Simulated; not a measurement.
# Simulated STM of Cr monolayer on Mg(0001), started ferromagnetic, part 3 of 3

What would an STM show on Cr monolayer on Mg(0001), started ferromagnetic at several biases?

Plane-wave DFT, PBE, built-in PAW (the session's first sound run).

So far, work function, upper face (eV): step 2 (relaxation) 3.81.

In doubt: warnings of the run leave room for a lower electronic state, so energies may not be the lowest and differences between runs may mislead.

### Step 3. Band densities for the images (continued)

Level of this step: plane-wave DFT, PBE, built-in PAW; Tersoff-Hamann images.

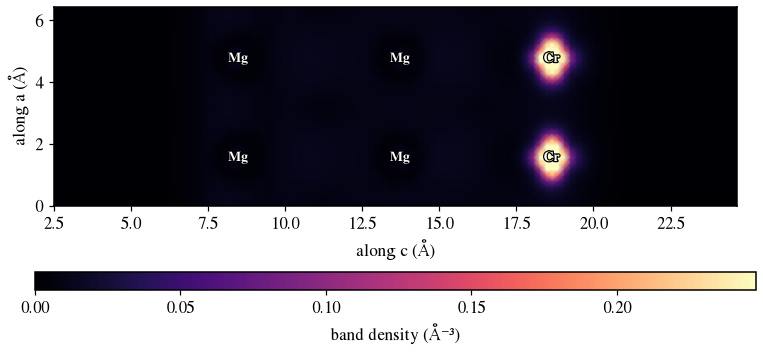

Band density in the ca plane at fractional y = 0.000, with atoms of Mg and Cr within 0.2 Å of it. The map starts off the cell's origin, so that atoms lie inside it. The far vacuum is left out of the map.

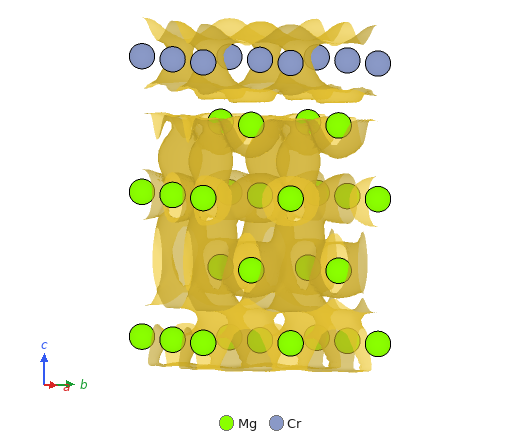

Surface of band density = 0.009 Å⁻³, which holds about 70 % of the integral of its size. 1×2×1 cells are drawn.

By hand: a state at energy E under a flat barrier decays with κ = 0.512 √(barrier in eV) Å⁻¹. For the window at +0.1 V the mean barrier is 3.83 − (+0.05) = 3.78 eV, so κ = 1.00 Å⁻¹ for states at the zone centre; the fit gives 1.00 Å⁻¹. The two agree.

Over the biases and setpoints the corrugation runs from 0.026 to 0.041 Å.

### Step 4. Varying the input

A run with a changed input: it repeats the earlier run that gave the images with kpoints.mp_grid.grid from [12, 24, 1] to [3, 6, 1]; its output block differs too.

Input file input.yaml:

```yaml
crystal:
  lattice:
    - [6.42, 0.0, 0.0]
    - [1.605, 2.7799415461, 0.0]
    - [0.0, 0.0, 27.4038968511]
  atoms:
    - { symbol: Mg, position: [0.0, 0.0, 0.3101748648] }
    - { symbol: Mg, position: [0.5, 0.0, 0.3101748648] }
    - { symbol: Mg, position: [0.33333333, 0.66666667, 0.4052898046] }
    - { symbol: Mg, position: [0.83333333, 0.66666667, 0.4052898046] }
    - { symbol: Mg, position: [-7.53e-08, 7.53e-08, 0.5015110564] }
    - { symbol: Mg, position: [0.4999999247, 7.53e-08, 0.5015110564] }
    - { symbol: Mg, position: [0.3333331784, 0.6666668216, 0.5973410711] }
    - { symbol: Mg, position: [0.8333331784, 0.6666668216, 0.5973410711] }
    - { symbol: Cr, position: [-1.827e-07, 1.827e-07, 0.6808154738], spin: 3.0 }
    - { symbol: Cr, position: [0.4999998173, 1.827e-07, 0.6808154738], spin: 3.0 }
magnetization:
  spin_polarized: true
kpoints:
  mp_grid: { grid: [3, 6, 1] }
hamiltonian:
  xc: pbe
scf:
  occupations: { method: fermi_dirac, width: 0.05 }
  convergence: { dr2_threshold: 1.0e-09 }
  n_extra_bands: 22
efield:
  axis: 3
  dipole_correction: true
  ramp_position: 0.97
  ramp_width: 0.06
output:
  band_densities: [{ e_range: [-0.5, 0] }, { e_range: [0, 0.5] }]
  write_potential: true
  write_density: true
  volumetric_format: npy
```

Run with:

```
dft run input.yaml --threads 4 --pin off --max-ram 6144MiB --backend cpu --events-out ev --progress --plain --runs-dir out
```

Numbers of over 12 decimals in the logs are rounded to 6 here.

Log:

```text
[...]
Crystal: 10 atoms, lattice volume = 489.084 Å³
Basis set: ecut = 420 eV, 9587 PW (Γ)
Bands: 76, of which v1, the nominal top of the filled ones, is band 54 counted from 1 (53 counted from 0)
Symmetry: 4 space group operations
k-points: 8 of 18 (time reversal used)
[...]
Starting moments: Σ|m| = 6 μB on 2 of 10 sites
[...]
SCF iter   1: F=—  HF=-22141.550104 eV  |F-HF|=—  |Δ(HF+E_count)|=         —  Δρ=2.54e-2 (↑9.86e-3 ↓2.54e-2)  dr2=1.27e1  dr2_m=9.35e-1  M=7.374 μB ∫|m|=7.928 μB  β_m=1.00  ethr=3.10e-3  p=-0.000 e·Å  D=-7.46e-7 V/Å  ΔV_dip=0.00 eV  dr2_dipole=3.46e0  V_vac-E_F(+/−)=4.94/4.94 eV  ⟨swp⟩=12.1  Hψ=6819  notcnv=0  defer=28
[...]
SCF iter  15: F=-22140.833086 eV  HF=-22140.833086 eV  |F-HF|=7.28e-12  |Δ(HF+E_count)|=  5.09e-11  Δρ=5.26e-8 (↑5.26e-8 ↓2.48e-8)  dr2=3.21e-11  dr2_m=3.64e-12  M=8.284 μB ∫|m|=9.336 μB  ethr=1.00e-12  p=-0.003 e·Å  D=-9.50e-4 V/Å  ΔV_dip=0.03 eV  dr2_dipole=9.65e-12  V_vac-E_F(+/−)=3.87/3.85 eV  ⟨swp⟩=13.4  Hψ=4986  notcnv=0
SCF 1 converged in 15 iterations: F = -22140.833086 eV  dr2 = 3.21e-11
[...]
SCF converged after 15 iterations
Magnetization: 8.2841 μB (58.1421 up, 49.8579 down)
Absolute magnetization: 9.3369 μB (∫|ρ↑−ρ↓|, with the PAW one-centre terms)
[...]
Per-site moments (μB) at R_I (Å): [(-0.024083, 1.319268), (-0.024083, 1.319268), (-0.025133, 1.319268), (-0.025133, 1.319268), (-0.042627, 1.324125), (-0.042627, 1.324125), (-0.028648, 1.214423), (-0.028648, 1.214423), (3.896439, 1.214423), (3.896439, 1.214423)]
Free energy (F): -22140.833086 eV
[...]
Internal energy: -22140.760127 eV  (E = F + TS)
E sigma→0 (E₀):  -22140.796607 eV
Entropy (-TS):   -0.072960 eV (-7.296 meV/atom)
Fermi energy:    0.909336 eV
Dipole field:    D = -0.000952 V/Å  (p = -0.002574 e·Å, saw-weighted, corrected)
Work function:   Φ+ = 3.8720 eV   Φ− = 3.8459 eV
[...]
--- Band table (eV; the first three rows and the last of 16) ---
  k-point 0 ↑: bands = [... 50 lower, -0.3872, -0.2282, -0.2282, -0.0846, 0.0770, 0.2713, 0.2951, 0.2951, ... 18 higher]
  k-point 1 ↑: bands = [... 50 lower, -0.4016, -0.3025, -0.2808, -0.1135, -0.0191, 0.0070, 0.2412, 0.5938, ... 18 higher]
  k-point 2 ↑: bands = [... 50 lower, -0.3824, -0.2808, -0.2064, -0.1135, 0.1299, 0.5387, 0.5938, 1.0717, ... 18 higher]
  k-point 7 ↓: bands = [... 50 lower, 1.5985, 1.5985, 2.2174, 2.2174, 2.4982, 2.4982, 3.3936, 3.3936, ... 18 higher]
--- Band densities, each state counted as filled ---
  window                                       electrons  max residual (eV)  cut levels
  e_range: [-0.5, 0]                 2.333333 + 2.388889             1.8e-6           0
  e_range: [0, 0.5]                  1.611111 + 1.555556             2.6e-4           0
```

It took 44 s on 4 threads of Arm Neoverse N1, shared host; peak memory 1.4 GiB; 2.8 min of CPU time.

| quantity | this run | earlier run | difference |
| --- | --- | --- | --- |
| work function, upper face (eV) | 3.872 | 3.827 | 0.045 |
| work function, lower face (eV) | 3.846 | 3.737 | 0.11 |
| dipole along the normal (e·Å) | -0.002574 | -0.008886 | 0.0063 |
| total moment (μB) | 8.284 | 9.023 | -0.74 |
| decay constant at -0.5 V (Å⁻¹) | 1.082 | 1.006 | 0.076 |
| corrugation at -0.5 V, setpoint from 3.5 Å (Å) | 0.002696 | 0.03972 | -0.037 |
| corrugation at -0.5 V, setpoint from 3.5 Å, polarised tip (Å) | 0.02263 | 0.06131 | -0.039 |
| decay constant at +0.5 V (Å⁻¹) | 0.9669 | 0.9977 | -0.031 |
| corrugation at +0.5 V, setpoint from 3.5 Å (Å) | 0.07326 | 0.03661 | 0.037 |

What moves beyond 0.01 in its unit (for the dipole 0.5 % and 5e-5 e·Å, for corrugations under 0.1 Å a tenth of their size): dipole along the normal (+0.00631 e·Å), total moment (-0.739 μB), work function, lower face (+0.109 eV), corrugation at +0.5 V, setpoint from 3.5 Å (+0.0366 Å) and corrugation at -0.5 V, setpoint from 3.5 Å (-0.037 Å), among others.

The change shows in the results, which are not taken further.

### Step 5. The same run with other settings

Another changed input: it repeats the earlier run that gave the images with efield.dipole_correction from true to false and efield.amplitude to 0.05; its output block differs too.

Edit input.yaml of step 4 so:

```diff
@@ -19,3 +19,3 @@
 kpoints:
-  mp_grid: { grid: [3, 6, 1] }
+  mp_grid: { grid: [12, 24, 1] }
 hamiltonian:
@@ -28,5 +28,6 @@
   axis: 3
-  dipole_correction: true
+  dipole_correction: false
   ramp_position: 0.97
   ramp_width: 0.06
+  amplitude: 0.05
 output:
```

Log:

```text
[...]
Crystal: 10 atoms, lattice volume = 489.084 Å³
Basis set: ecut = 420 eV, 9587 PW (Γ)
Bands: 76, of which v1, the nominal top of the filled ones, is band 54 counted from 1 (53 counted from 0)
Symmetry: 4 space group operations
k-points: 85 of 288 (time reversal used)
[...]
Starting moments: Σ|m| = 6 μB on 2 of 10 sites
[...]
SCF iter   1: F=—  HF=-22141.499393 eV  |F-HF|=—  |Δ(HF+E_count)|=         —  Δρ=2.72e-2 (↑9.31e-3 ↓2.72e-2)  dr2=7.48e0  dr2_m=1.02e0  M=7.711 μB ∫|m|=7.960 μB  β_m=0.30  ethr=3.10e-3  p=-0.000 e·Å  V_vac-E_F(+/−)=5.49/4.23 eV  ⟨swp⟩=12.4  Hψ=75061  notcnv=0  defer=302
[...]
SCF iter  12: F=-22141.101557 eV  HF=-22141.101557 eV  |F-HF|=2.11e-10  |Δ(HF+E_count)|=  6.77e-10  Δρ=4.88e-8 (↑4.88e-8 ↓3.94e-8)  dr2=2.71e-10  dr2_m=3.08e-12  M=9.021 μB ∫|m|=9.271 μB  ethr=1.00e-12  p=0.122 e·Å  V_vac-E_F(+/−)=4.34/3.19 eV  ⟨swp⟩=13.7  Hψ=55131  notcnv=0
SCF 1 converged in 12 iterations: F = -22141.101557 eV  dr2 = 2.71e-10
[...]
SCF converged after 12 iterations
Magnetization: 9.0207 μB (58.5104 up, 49.4896 down)
Absolute magnetization: 9.2718 μB (∫|ρ↑−ρ↓|, with the PAW one-centre terms)
[...]
Per-site moments (μB) at R_I (Å): [(0.00304959, 1.319268), (0.00304959, 1.319268), (0.00311288, 1.319268), (0.00311288, 1.319268), (0.00500144, 1.324125), (0.00500144, 1.324125), (-0.021624, 1.214423), (-0.021624, 1.214423), (3.968696, 1.214423), (3.968696, 1.214423)]
Free energy (F): -22141.101557 eV
[...]
Internal energy: -22141.052148 eV  (E = F + TS)
E sigma→0 (E₀):  -22141.076852 eV
Entropy (-TS):   -0.049409 eV (-4.941 meV/atom)
Fermi energy:    0.960876 eV
Dipole field:    D = 0.045178 V/Å  (p = 0.122108 e·Å, saw-weighted)
Work function:   not extracted (applied field tilts the vacuum); planar V_es + V_field profile in the machine report
[...]
--- Band table (eV; the first three rows and the last of 170) ---
  k-point 0 ↑: bands = [... 50 lower, -0.4083, -0.2522, -0.2522, -0.0938, 0.0853, 0.2343, 0.3046, 0.3046, ... 18 higher]
  k-point 1 ↑: bands = [... 50 lower, -0.3914, -0.2654, -0.2365, -0.1296, 0.0690, 0.1196, 0.3008, 0.3461, ... 18 higher]
  k-point 2 ↑: bands = [... 50 lower, -0.3237, -0.3030, -0.1901, -0.0056, 0.0192, 0.0578, 0.1692, 0.2898, ... 18 higher]
  k-point 84 ↓: bands = [... 50 lower, 1.9132, 1.9132, 2.1290, 2.1290, 2.5931, 2.5931, 2.8581, 2.8581, ... 18 higher]
--- Band densities, each state counted as filled ---
  window                                       electrons  max residual (eV)  cut levels
  e_range: [-0.5, 0]                 1.729167 + 1.267361             2.2e-6           0
  e_range: [0, 0.5]                  1.420139 + 1.625000             8.3e-5           0
```

Run time: 7.1 min. Hardware: 4 threads; peak memory 5.8 GiB.

| quantity | this run | earlier run | difference |
| --- | --- | --- | --- |
| dipole along the normal (e·Å) | 0.1221 | -0.008886 | 0.13 |
| total moment (μB) | 9.021 | 9.023 | -0.0022 |
| decay constant at -0.5 V (Å⁻¹) | 1.040 | 1.006 | 0.035 |
| corrugation at -0.5 V, setpoint from 3.5 Å (Å) | 0.04005 | 0.03972 | 3.3e-4 |
| corrugation at -0.5 V, setpoint from 3.5 Å, polarised tip (Å) | 0.06119 | 0.06131 | -1.2e-4 |
| decay constant at +0.5 V (Å⁻¹) | 1.039 | 0.9977 | 0.042 |
| corrugation at +0.5 V, setpoint from 3.5 Å (Å) | 0.03340 | 0.03661 | -0.0032 |

The applied field differs between the two, so the dipoles differ in any case.

With the dipole correction off, the periodic images add a field of their own to the typed one.

Besides the dipole, what moves beyond 0.01 in its unit (for the dipole 0.5 % and 5e-5 e·Å, for corrugations under 0.1 Å a tenth of their size): decay constant at +0.5 V (+0.0418 Å⁻¹) and decay constant at -0.5 V (+0.0347 Å⁻¹).

These numbers are not those of the isolated slab.

### Step 6. Outcome

```json
{
  "work function": "3.83 eV",
  "filled states, sample bias -0.1 V, setpoint the mean density at 3.5 Å": "corrugation 0.032 Å, highest over Cr",
  "filled states, sample bias -0.5 V, setpoint the mean density at 3.5 Å": "corrugation 0.040 Å, highest over Cr",
  "filled states, sample bias -1 V, setpoint the mean density at 3.5 Å": "corrugation 0.039 Å, highest over Cr",
  "empty states, sample bias +0.1 V, setpoint the mean density at 3.5 Å": "corrugation 0.041 Å, highest over Cr",
  "empty states, sample bias +0.5 V, setpoint the mean density at 3.5 Å": "corrugation 0.037 Å, highest over Cr",
  "empty states, sample bias +1 V, setpoint the mean density at 3.5 Å": "corrugation 0.026 Å, highest over Cr"
}
```

**Reading.** The bright spots lie over Cr in the filled states and over Cr in the empty states, with corrugations from 0.026 to 0.041 Å. Between 3 and 5 Å the density falls as exp(−2κz) with κ from 1.00 to 1.03 Å⁻¹, so the current drops by a factor of 7.4 to 7.9 per ångström. A spin-polarised tip changes the corrugation; over all biases run the largest change is from 0.032 to 0.055 Å. Windows of 0.1 eV or less hold few states of the mesh, so their images are sensitive to sampling. The Tersoff-Hamann model takes an s-wave tip and leaves out forces between tip and sample. The in-plane cell was held at the value typed in, not relaxed. The program found another magnetic order that lies lower in at least one run, so the order shown is not the ground state. The program flags that a lower electronic or magnetic state may exist in some of these runs, so differences between them are in doubt.

[Logs are printed without paths, hosts, clocks, repeated set-up lines and the standing remarks that a program may print on its own settings, such as how far it seeks lower states.]

[Hosts, paths, dates, database ids (printed as entryN), source tags and the programs' standing remarks are cut or masked in the printed files.]
